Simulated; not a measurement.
# Geometry relaxation, with input and output: AlH$_{2}$ClO

The run: geometry relaxation of AlH$_{2}$ClO. Method and program: RHF/def2-SVP.

The input holds or restrains some coordinates. It belongs to a series of runs on one base structure; here: pulled along the bonds that form and break, towards end B. Figures and captions count atoms from 1; the log counts them from 0 in places.

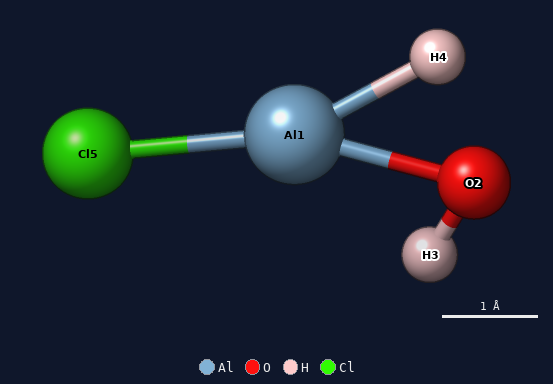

The structure as given in the input (ball-and-stick view, seen at a tilt; atoms are numbered from 1 in the order of the input). Sticks mark near contacts. Bond lengths as drawn: Al–Cl 2.23 Å, Al–H 1.76 Å, Al–O 1.98 Å and H–O 1.01 Å.

**Input file**
```yaml
crystal:
  periodic: [false, false, false]
  atoms:
    - { symbol: Al, position_ang: [0.0, 0.0, 0.0] }
    - { symbol: O, position_ang: [1.2704, 0.0, 1.5187] }
    - { symbol: H, position_ang: [0.3609, -0.2814, 1.8559] }
    - { symbol: H, position_ang: [1.7458, 0.0, 0.2228] }
    - { symbol: Cl, position_ang: [-1.9312, 0.0, -1.115] }
basis:
  gaussian: { orbitals: def2-SVP }
hamiltonian:
  xc: hf
relax:
  f_tol: 0.15
  max_steps: 25
  restrain:
    - { distance: [1, 3], at: 1.01, k: 30.0 }
    - { distance: [0, 1], at: 2.98, k: 30.0 }
    - { distance: [0, 3], at: 2.76, k: 30.0 }
output:
  orbitals: {}
```

Launch command:
```bash
dft run input.yaml --threads 1 --pin off --max-ram 2048MiB --backend cpu --events-out ev --progress --plain --runs-dir out
```

**The program's output**
```
The last accepted step is kept in [file] (removed where the run ends without a failure and the disk answers)
Engine: dft, aarch64-unknown-linux-gnu
Functional definition: HF
  exchange = exact_x
  correlation = 0
593 factors; integrals over basis functions are off by at most 3.8e-4 eV
mean field evaluation 1: about -21141.8847 eV, gradient 3.7e1 eV
mean field evaluation 2: about -21141.8869 eV, gradient 3.7e1 eV
mean field evaluation 4: about -21144.8808 eV, gradient 2.7e0 eV
mean field evaluation 8: about -21144.9254 eV, gradient 2.0e-1 eV
mean field -21144.92652236 eV, -777.0617171509 hartree, gradient 2.3e-5 eV, S^2 0.000000; 0 other end points of the search recorded, 0 dependent functions left out
the calculation of the forces begins
reference -21144.92652236 eV, -777.0617171509 hartree; 20, 20 occupied and 40, 40 virtual orbitals, 593 factors
relax step   1: F+E_penalty+E_count = -21144.92652236 eV  Δ(F+E_penalty+E_count) = +0.000e0 eV  max|allowed force component| = 2.760e0 eV/Å  E_restraint = 32.05884354 eV  max|allowed force component, restraints' pulls added| = 4.774e1 eV/Å  Δτ_max = 0.0000 Å  (32 SCF iters, accepted)
  distance O 1 - H 3 = 1.3803 Å
  distance Al 0 - O 1 = 1.9800 Å
  distance Al 0 - H 3 = 1.7600 Å
these checks for a lower state are left out or cut short: starts, cluster_reference, orbital_swaps, neighbouring_geometries, increment
593 factors; integrals over basis functions are off by at most 5.2e-4 eV
mean field evaluation 16: about -21144.6275 eV, gradient 4.9e-2 eV
mean field -21144.62750130 eV, -777.0507283294 hartree, gradient 1.9e-5 eV, S^2 0.000000; 0 other end points of the search recorded, 0 dependent functions left out
[... from here on the field's lines of each further geometry are left out, up to the last ...]
relax step   2: F+E_penalty+E_count = -21144.62750130 eV  Δ(F+E_penalty+E_count) = +2.990e-1 eV  max|allowed force component| = 3.924e0 eV/Å  E_restraint = 17.84825049 eV  max|allowed force component, restraints' pulls added| = 3.407e1 eV/Å  Δτ_max = 0.1950 Å  (36 SCF iters, accepted)
relax step   3: F+E_penalty+E_count = -21144.87370617 eV  Δ(F+E_penalty+E_count) = -2.462e-1 eV  max|allowed force component| = 6.145e0 eV/Å  E_restraint = 7.20998098 eV  max|allowed force component, restraints' pulls added| = 1.819e1 eV/Å  Δτ_max = 0.1949 Å  (32 SCF iters, accepted)
relax step   4: F+E_penalty+E_count = -21146.37262836 eV  Δ(F+E_penalty+E_count) = -1.499e0 eV  max|allowed force component| = 7.323e0 eV/Å  E_restraint = 1.16483449 eV  max|allowed force component, restraints' pulls added| = 7.365e0 eV/Å  Δτ_max = 0.1967 Å  (28 SCF iters, accepted)
relax step   5: F+E_penalty+E_count = -21148.20972965 eV  Δ(F+E_penalty+E_count) = -1.837e0 eV  max|allowed force component| = 3.508e0 eV/Å  E_restraint = 0.04382933 eV  max|allowed force component, restraints' pulls added| = 3.508e0 eV/Å  Δτ_max = 0.1950 Å  (27 SCF iters, accepted)
relax step   6: F+E_penalty+E_count = -21148.61978465 eV  Δ(F+E_penalty+E_count) = -4.101e-1 eV  max|allowed force component| = 1.869e0 eV/Å  E_restraint = 0.01989366 eV  max|allowed force component, restraints' pulls added| = 1.869e0 eV/Å  Δτ_max = 0.2000 Å  (26 SCF iters, accepted)
relax step   7: F+E_penalty+E_count = -21148.92389604 eV  Δ(F+E_penalty+E_count) = -3.041e-1 eV  max|allowed force component| = 1.420e0 eV/Å  E_restraint = 0.02614899 eV  max|allowed force component, restraints' pulls added| = 8.249e-1 eV/Å  Δτ_max = 0.1994 Å  (25 SCF iters, accepted)
relax step   8: F+E_penalty+E_count = -21149.04375282 eV  Δ(F+E_penalty+E_count) = -1.199e-1 eV  max|allowed force component| = 1.018e0 eV/Å  E_restraint = 0.03541760 eV  max|allowed force component, restraints' pulls added| = 8.343e-1 eV/Å  Δτ_max = 0.2000 Å  (26 SCF iters, accepted)
relax step   9: F+E_penalty+E_count = -21149.10473439 eV  Δ(F+E_penalty+E_count) = -6.098e-2 eV  max|allowed force component| = 9.856e-1 eV/Å  E_restraint = 0.03228228 eV  max|allowed force component, restraints' pulls added| = 4.683e-1 eV/Å  Δτ_max = 0.1034 Å  (25 SCF iters, accepted)
relax step  10: F+E_penalty+E_count = -21149.08804268 eV  Δ(F+E_penalty+E_count) = +1.669e-2 eV  max|allowed force component| = 2.885e0 eV/Å  E_restraint = 0.03022293 eV  max|allowed force component, restraints' pulls added| = 2.598e0 eV/Å  Δτ_max = 0.1958 Å  (28 SCF iters, rejected (line search))
relax step  11: F+E_penalty+E_count = -21149.14155490 eV  Δ(F+E_penalty+E_count) = -3.682e-2 eV  max|allowed force component| = 1.086e0 eV/Å  E_restraint = 0.02453554 eV  max|allowed force component, restraints' pulls added| = 2.421e-1 eV/Å  Δτ_max = 0.0956 Å  (24 SCF iters, accepted)
relax step  12: F+E_penalty+E_count = -21149.17354461 eV  Δ(F+E_penalty+E_count) = -3.199e-2 eV  max|allowed force component| = 1.178e0 eV/Å  E_restraint = 0.02569932 eV  max|allowed force component, restraints' pulls added| = 7.534e-1 eV/Å  Δτ_max = 0.0975 Å  (25 SCF iters, accepted)
relax step  13: F+E_penalty+E_count = -21149.18582867 eV  Δ(F+E_penalty+E_count) = -1.228e-2 eV  max|allowed force component| = 1.438e0 eV/Å  E_restraint = 0.02223613 eV  max|allowed force component, restraints' pulls added| = 1.099e0 eV/Å  Δτ_max = 0.1479 Å  (28 SCF iters, accepted)
the calculation of the forces begins
reference -21149.21674134 eV, -777.2193797902 hartree; 20, 20 occupied and 40, 40 virtual orbitals, 593 factors
relax step  14: F+E_penalty+E_count = -21149.21674134 eV  Δ(F+E_penalty+E_count) = -3.091e-2 eV  max|allowed force component| = 1.047e0 eV/Å  E_restraint = 0.02762543 eV  max|allowed force component, restraints' pulls added| = 6.589e-2 eV/Å  Δτ_max = 0.1336 Å  (25 SCF iters, accepted)
  distance O 1 - H 3 = 0.9688 Å
  distance Al 0 - O 1 = 2.9735 Å
  distance Al 0 - H 3 = 2.7701 Å
```

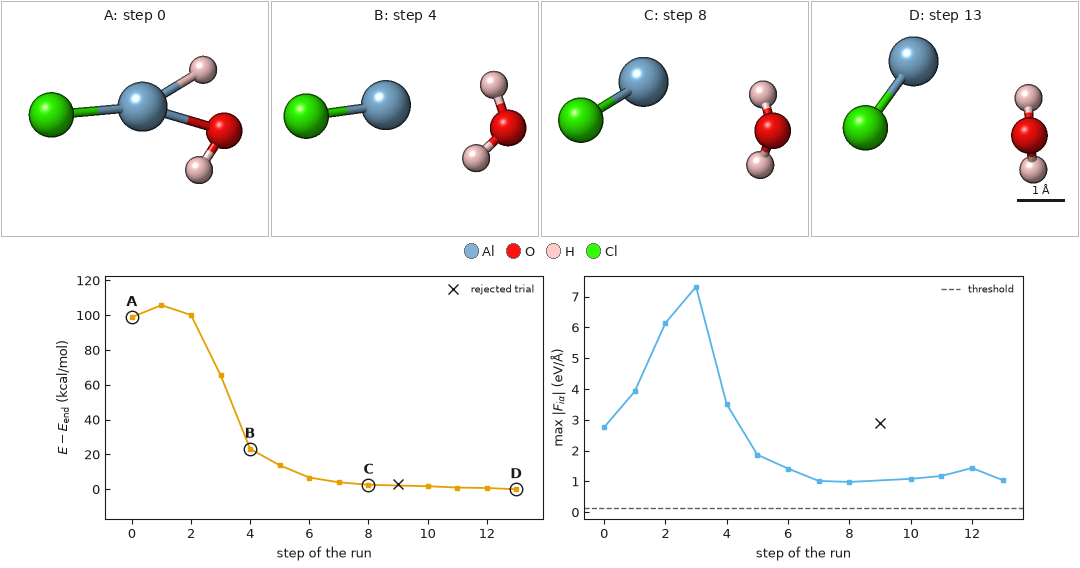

Frames of the restrained relaxation (ball-and-stick view, seen at a tilt) above the curves, on which the letters mark them (the first geometry is step 0 here and step 1 in the log).

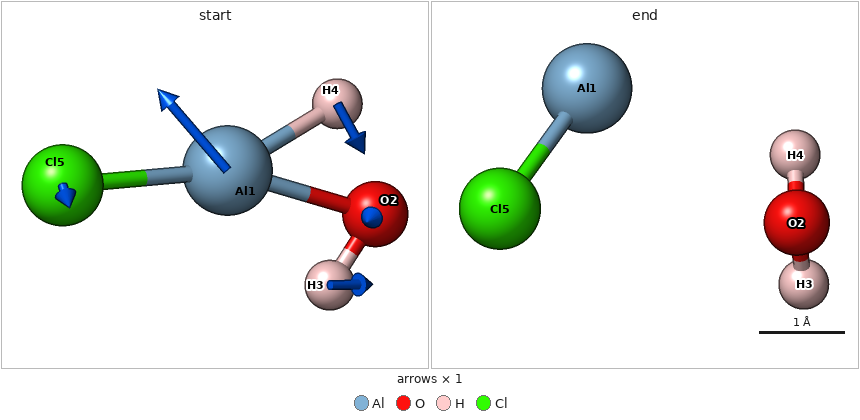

Before (left) and after (right) the restrained relaxation, at one scale (ball-and-stick view, seen at a tilt). The blue arrows give the displacements, at true length. Over 13 geometry steps the energy falls by 98.9 kcal/mol. The largest force component goes from 2.8 to 1 eV/Å. The line search rejected the trial step at point 9 (counted from 0) and went back. Al1 moves most after the best rigid fit: 1.28 Å. By element the largest moves are Al 1.28 Å, H 0.69 Å, O 0.37 Å, Cl 0.34 Å. Distances before and after: Al1–H4 1.760 → 2.770 Å, Al1–O2 1.980 → 2.973 Å, O2–H4 1.380 → 0.969 Å, Al1–Cl5 2.230 → 2.146 Å. New bonds form: O2–H4 (1.38 → 0.97 Å). Bonds break: Al1–H4 (1.76 → 2.77 Å), Al1–O2 (1.98 → 2.97 Å). (Atoms are counted from 1 in the order of the input.)

```
593 factors; integrals over basis functions are off by at most 8.4e-4 eV
mean field -21149.21674134 eV, -777.2193797902 hartree, gradient 2.3e-5 eV, S^2 0.000000; 1 other end points of the search recorded, 0 dependent functions left out
the calculation of the forces begins
reference -21149.21674134 eV, -777.2193797902 hartree; 20, 20 occupied and 40, 40 virtual orbitals, 593 factors
Total energy: -21149.21674134 eV, -777.2193797902 hartree
Atom 0 at    -0.153624    -0.235120    -1.233735 Å, force    -0.056255     0.014857    -0.059267 eV/Å
Atom 1 at     1.064514     0.236262     1.437474 Å, force     0.720470    -0.573424    -0.948748 eV/Å
Atom 2 at     1.018190    -0.355465     2.176495 Å, force     0.005440     0.040514    -0.062185 eV/Å
Atom 3 at     1.701097    -0.157340     0.822314 Å, force    -0.603768     0.505580     1.047428 eV/Å
Atom 4 at    -2.184277     0.230264    -0.720148 Å, force    -0.065887     0.012474     0.022773 eV/Å
Dipole moment:     0.526679    -0.365591     0.185751 e Å
```

**Trajectory as extended XYZ (Å, eV, eV/Å), 14 frames, from step=1 to step=14**
```
5
Properties=species:S:1:pos:R:3:forces:R:3 step=1 energy=-21144.92652
Al    0.0000    0.0000    0.0000    1.2659   0.4105  -1.6974
O     1.2704    0.0000    1.5187   -2.7604   0.3456   0.2400
H     0.3609   -0.2814    1.8559    1.5739  -0.3384   0.7373
H     1.7458    0.0000    0.2228   -1.0586  -0.4260  -0.4839
Cl   -1.9312    0.0000   -1.1150    0.9792   0.0083   1.2040
5
Properties=species:S:1:pos:R:3:forces:R:3 step=2 energy=-21144.62750
Al   -0.1678    0.0025   -0.0993    2.0857   0.2175  -0.6694
O     1.3334   -0.0009    1.5485   -0.2492   0.2574  -1.6465
H     0.3805   -0.2804    1.8563    2.8675   0.0645  -1.0733
H     1.8414   -0.0027    0.2938   -2.9843  -0.5734   3.9244
Cl   -1.9417    0.0001   -1.1169   -1.7197   0.0340  -0.5352
5
Properties=species:S:1:pos:R:3:forces:R:3 step=3 energy=-21144.87371
Al   -0.3312    0.0041   -0.2054    4.8830   0.0924   1.6344
O     1.4356   -0.0022    1.5646   -0.1407  -0.3997  -2.3136
H     0.4148   -0.2757    1.8368    4.9681   0.7941  -2.1755
H     1.8962   -0.0080    0.4173   -3.5657  -0.5192   6.1439
Cl   -1.9695    0.0004   -1.1309   -6.1447   0.0324  -3.2892
5
Properties=species:S:1:pos:R:3:forces:R:3 step=4 energy=-21146.37263
Al   -0.4693    0.0060   -0.3081    6.1376   0.0558   2.6887
O     1.5515   -0.0144    1.5881   -1.5522  -0.6296  -0.8930
H     0.5102   -0.2574    1.7933    5.6364   0.9831  -2.0102
H     1.9438   -0.0166    0.6079   -2.8984  -0.4226   4.1866
Cl   -2.0904    0.0010   -1.1988   -7.3234   0.0132  -3.9722
5
Properties=species:S:1:pos:R:3:forces:R:3 step=5 energy=-21148.20973
Al   -0.5190    0.0125   -0.3889    2.6564   0.0375   0.8715
O     1.6085   -0.0199    1.6591   -0.0673  -0.1050   0.2552
H     0.6589   -0.2409    1.7504    2.3776   0.3128  -0.8763
H     1.9607   -0.0350    0.7509   -1.4587  -0.2525   1.5379
Cl   -2.2632    0.0018   -1.2891   -3.5080   0.0072  -1.7884
5
Properties=species:S:1:pos:R:3:forces:R:3 step=6 energy=-21148.61978
Al   -0.4318   -0.0819   -0.5422    1.2794  -0.2192  -0.1466
O     1.5636    0.1022    1.6830    0.1135  -0.2505  -0.4464
H     0.6945   -0.3193    1.7524    1.6952   0.3405  -0.4618
H     1.9680   -0.0553    0.8074   -1.2190  -0.0786   1.6665
Cl   -2.3484    0.0729   -1.2182   -1.8691   0.2079  -0.6117
5
Properties=species:S:1:pos:R:3:forces:R:3 step=7 energy=-21148.92390
Al   -0.3573   -0.1354   -0.6807   -0.6210  -0.0748  -0.6469
O     1.4879    0.2481    1.6577    0.4404  -0.9073  -1.1241
H     0.8370   -0.4215    1.8473    0.4079   0.2716   0.2092
H     1.9283   -0.1077    0.8634   -0.5094   0.6740   1.4204
Cl   -2.4500    0.1351   -1.2053    0.2821   0.0365   0.1414
5
Properties=species:S:1:pos:R:3:forces:R:3 step=8 energy=-21149.04375
Al   -0.3452   -0.1854   -0.8136    0.0945  -0.1774  -0.4122
O     1.3757    0.2885    1.5963    0.3823  -1.0052  -0.6732
H     0.9621   -0.4749    1.9939    0.2573   0.4294   0.0100
H     1.8708   -0.0972    0.8583   -0.4480   0.6273   1.0180
Cl   -2.4175    0.1876   -1.1526   -0.2861   0.1260   0.0574
5
Properties=species:S:1:pos:R:3:forces:R:3 step=9 energy=-21149.10473
Al   -0.3086   -0.2340   -0.8971   -0.0103  -0.1303  -0.3736
O     1.3012    0.2826    1.5715    0.6440  -0.2369  -0.9856
H     1.0099   -0.4776    2.0447   -0.0347  -0.2222   0.2856
H     1.8367   -0.0782    0.8518   -0.4752   0.4996   0.9761
Cl   -2.3932    0.2259   -1.0885   -0.1239   0.0898   0.0976
5
Properties=species:S:1:pos:R:3:forces:R:3 step=10 energy=-21149.08804 accepted=F
Al   -0.2394   -0.3029   -1.0668   -0.3544   0.0411  -0.1734
O     1.1658    0.2873    1.5115    0.6164  -2.8847   0.6171
H     1.0701   -0.4854    2.1445    0.2273   2.2332  -1.6610
H     1.7771   -0.0619    0.8370   -0.7636   0.6584   1.1570
Cl   -2.3277    0.2815   -0.9438    0.2743  -0.0480   0.0603
5
Properties=species:S:1:pos:R:3:forces:R:3 step=11 energy=-21149.14155
Al   -0.2615   -0.2681   -0.9730   -0.2729  -0.0291  -0.3098
O     1.2383    0.2818    1.5428    0.6078  -0.6779  -0.8818
H     1.0185   -0.4748    2.0734    0.0920   0.1736   0.0014
H     1.8133   -0.0714    0.8460   -0.5992   0.5272   1.0860
Cl   -2.3628    0.2511   -1.0068    0.1724   0.0061   0.1042
5
Properties=species:S:1:pos:R:3:forces:R:3 step=12 energy=-21149.17355
Al   -0.2296   -0.2872   -1.0631   -0.3718   0.0401  -0.1910
O     1.1616    0.2671    1.5114    0.6533  -1.1779  -0.4920
H     1.0658   -0.4604    2.1320    0.0740   0.6572  -0.4392
H     1.7744   -0.0722    0.8398   -0.6428   0.5283   1.0577
Cl   -2.3263    0.2712   -0.9377    0.2873  -0.0477   0.0645
5
Properties=species:S:1:pos:R:3:forces:R:3 step=13 energy=-21149.18583
Al   -0.1856   -0.3186   -1.1845   -0.3674   0.0840  -0.0255
O     1.0359    0.2256    1.4768    1.1449  -1.4379  -0.2114
H     1.1305   -0.4253    2.1882   -0.2511   0.8824  -0.7907
H     1.6999   -0.0600    0.8262   -0.7748   0.5499   1.0512
Cl   -2.2347    0.2969   -0.8244    0.2484  -0.0784  -0.0236
5
Properties=species:S:1:pos:R:3:forces:R:3 step=14 energy=-21149.21674
Al   -0.1536   -0.2351   -1.2337   -0.0563   0.0149  -0.0593
O     1.0645    0.2363    1.4375    0.7205  -0.5734  -0.9487
H     1.0182   -0.3555    2.1765    0.0054   0.0405  -0.0622
H     1.7011   -0.1573    0.8223   -0.6038   0.5056   1.0474
Cl   -2.1843    0.2303   -0.7201   -0.0659   0.0125   0.0228
```

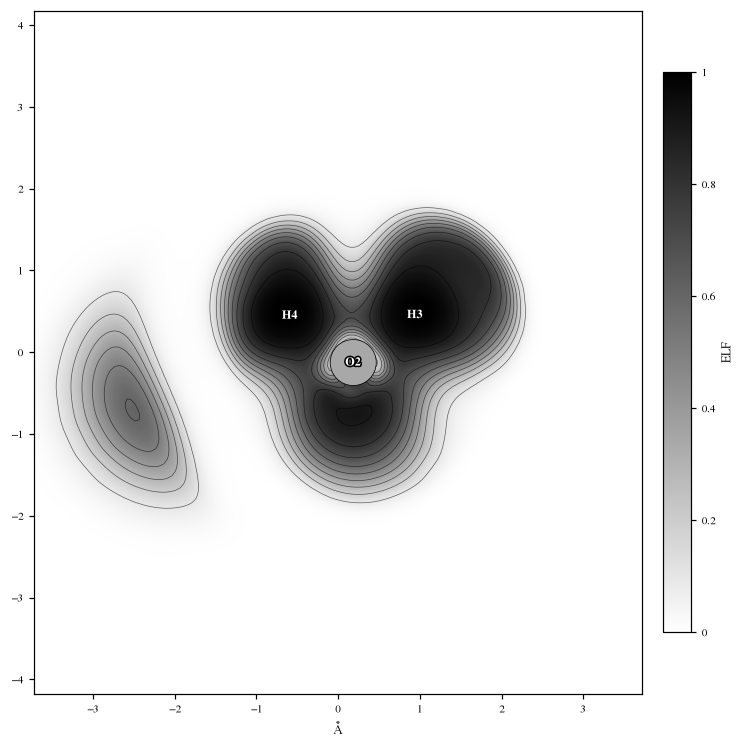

Electron localisation function on the plane of atoms H3, O2 and H4. Grey discs, where drawn, cover atomic cores. Atoms in the plane: O and H.

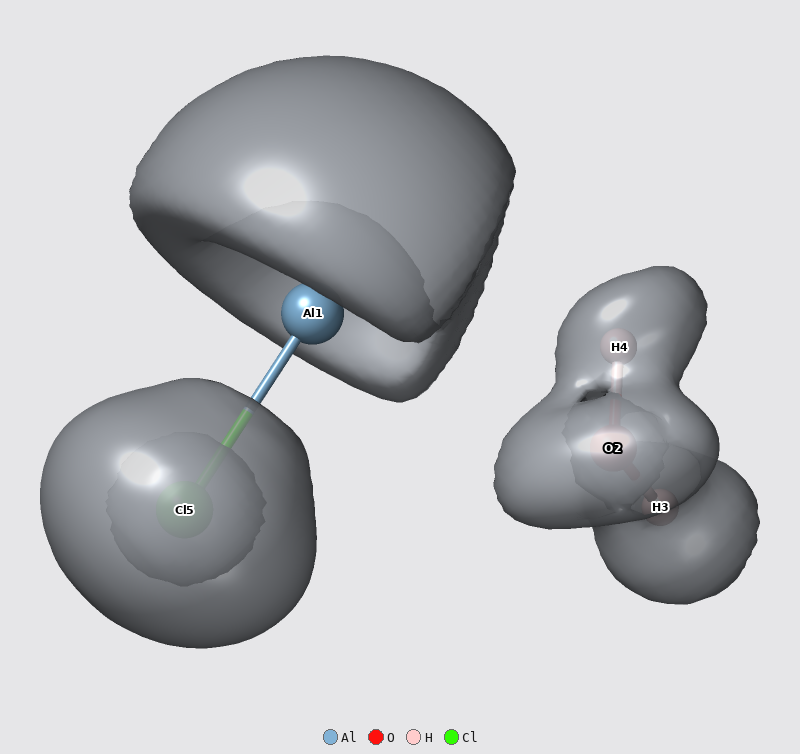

Isosurface of the electron localisation function at 0.75 (grey), seen face on. Core shells and regions of very low density are left out. Along the contacts the grid gives the following. Al1···O2 (2.97 Å): the ELF is only about 0.05 between them. Al–Cl (2.15 Å): the ELF peaks at about 0.90 in the valence shell of Cl, 0.8 Å from its nucleus, and is about 0.80 at the midpoint.

**Summary**

- outcome: converged under the restraints of the input
- total energy: −21149.2167 eV
- mean-field energy: −21149.2167 eV
- largest force (length of the vector) at the end, held atoms and coordinates included: 1.322 eV/Å
- hardware: 1 thread of Arm Neoverse V1, 24 GiB of memory available, shared host
- wall time: 12 s
- peak memory: 0.11 GiB
